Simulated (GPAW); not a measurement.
# Where the electrons go in MnI₂

MnI₂, trigonal, space group P3̄m1 (No. 164), with a = 4.184 Å and c = 7.696 Å. The map shows the electron density less that of free, spherical, neutral atoms set at the same places, in a plane through an I atom and its nearest Mn neighbour. It comes from a PBE density from GPAW (a 450 eV cutoff and 5 × 5 × 3 k-points). The geometry is the one relaxed with PBE. The run is spin-polarised and started ferromagnetic. Orange marks more electrons than in the free atoms, purple fewer; grey discs hide the 0.65 Å about each nucleus in or near the plane.

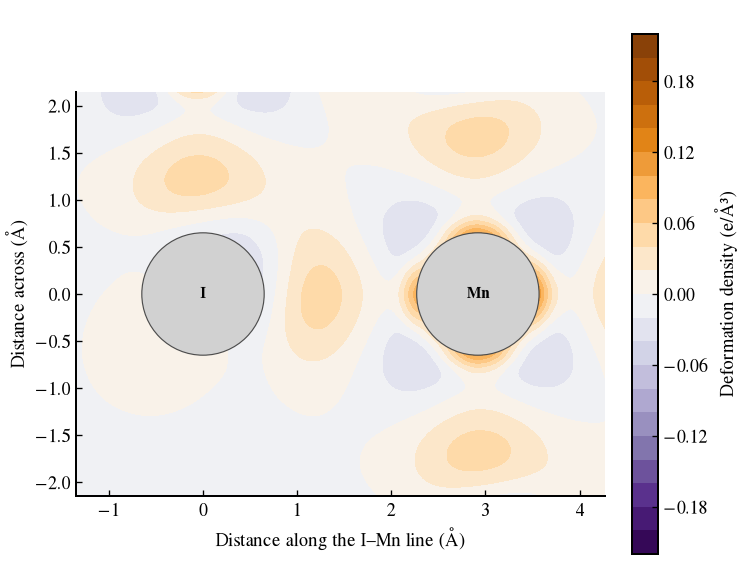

I and Mn are 2.92 Å apart. Halfway between them the deformation density is 0.043 e/Å³. Summed over the region nearest to each atom, the charges are I −0.07 e and Mn +0.15 e (positive: electrons lost). Charges counted in this way are much smaller than oxidation numbers. The run says nothing on whether this crystal structure is the stable one.

Values given without a source come from calculations.

The run (GPAW, SCF and density, PBE, spin-polarised, MnI2, 3 atoms, k-mesh 5×5×3, cutoff 450 eV) took 53 s on 1 thread of Intel Xeon at 2.80GHz (Skylake/Cascade Lake), shared host.
